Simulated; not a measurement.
# BrH₆NSi₂: what the fields show

Input

```
crystal:
  periodic: [false, false, false]
  atoms:
    - { symbol: Si, position_ang: [-0.3692, -0.0882, -0.6245] }
    - { symbol: Br, position_ang: [1.9173, 0.8431, -1.7174] }
    - { symbol: "N", position_ang: [0.4346, -1.5516, -0.8314] }
    - { symbol: H, position_ang: [1.5016, -1.0948, -1.4854] }
    - { symbol: H, position_ang: [-1.2654, 0.4516, -1.6582] }
    - { symbol: Si, position_ang: [-0.5265, 0.8237, 1.4962] }
    - { symbol: H, position_ang: [0.0718, -2.4528, -1.0935] }
    - { symbol: H, position_ang: [-0.5434, 2.288, 1.4409] }
    - { symbol: H, position_ang: [0.5675, 0.411, 2.375] }
    - { symbol: H, position_ang: [-1.7883, 0.3698, 2.0984] }
basis:
  gaussian: { orbitals: def2-SVP }
hamiltonian:
  xc: pbe0
  dispersion: d4
relax:
  f_tol: 0.15
  max_steps: 25
  restrain:
    - { distance: [3, 1], at: 2.81, k: 30.0 }
    - { distance: [0, 1], at: 2.31, k: 30.0 }
    - { distance: [3, 2], at: 1.02, k: 30.0 }
output:
  orbitals: {}
```

Run with:

```sh
dft run input.yaml --threads 2 --pin off --max-ram 3072MiB --backend cpu --events-out ev --progress --plain --runs-dir out
```

The fields are those of the run's last geometry, not of the input's.

Not at a stationary point (largest force 0.7 eV/Å).

Theory: RKS PBE0-D4/def2-SVP.

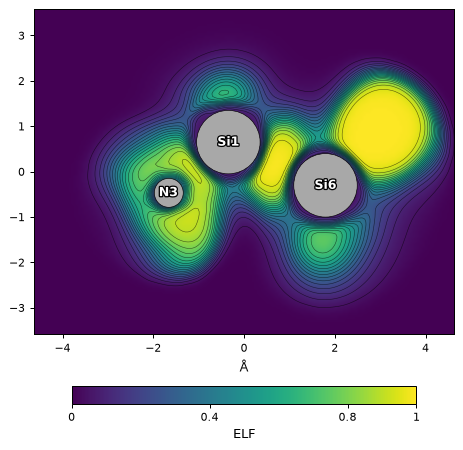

Figure 1. Electron localisation function on the plane of atoms N3, Si1 and Si6. Grey discs cover the atomic cores.

Question: What do the fields say about this system?

Answer:
- The section cuts through Si and N sites.
- Si–N (1.72 Å): the ELF peaks at about 0.90 between the atoms, as expected for a polar covalent bond.
- Si–Si (2.34 Å): the ELF peaks at about 1 between the atoms: a shared electron pair.
- The ELF also peaks beside N3, away from the bonds: lone-pair regions.

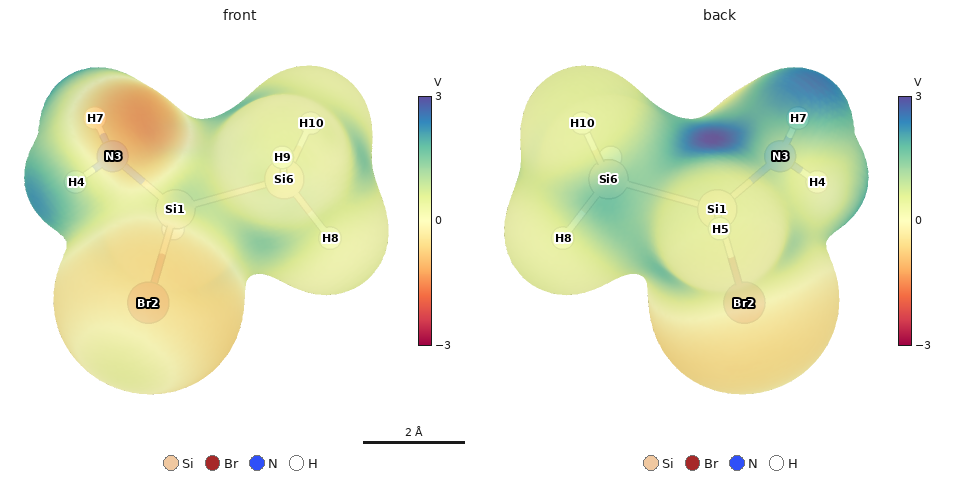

Figure 2. The molecular electrostatic potential painted on the density surface at 0.004 e/bohr³, seen from the front and from behind; the colour scale runs from red (negative) to blue (positive).

Question: Which sites attract a positive test charge, and which a negative one?

Answer: A positive charge is drawn to the negative regions and a negative charge to the positive ones. The most negative region (about −1.3 V) lies over N3, the most positive (about +2.8 V) over Si1. Br2 shows a σ-hole: about +0.4 V at the tip opposite its bond, against about −0.5 V on its flanks. N3 is a likely acceptor of a hydrogen bond.

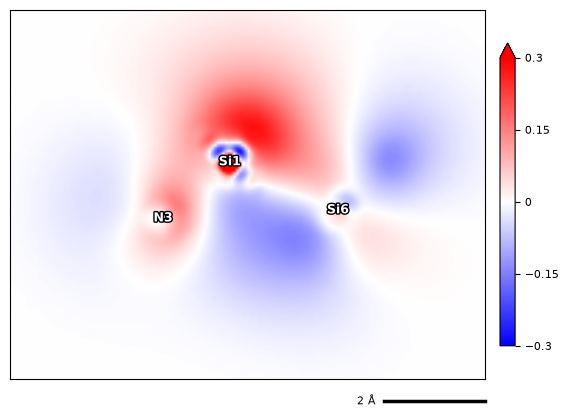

Figure 3. The LUMO on the plane of atoms N3, Si1 and Si6 (values in Å⁻³ᐟ²; the overall sign is arbitrary).

Question: Describe this orbital and give its energy.

Answer: Its weight (Hirshfeld) is mainly on Si1 (about 45 %), Br2 (about 20 %) and Si6 (about 15 %). Its energy is −0.60 eV.

The PBE0-D4/def2-SVP relaxation behind this (10 atoms in its input) took 12 s (wall time) on 2 threads of Intel Xeon 6975P-C (Granite Rapids), with a peak memory of 0.28 GiB. The host was shared, so the time is rough. The program was a development build.
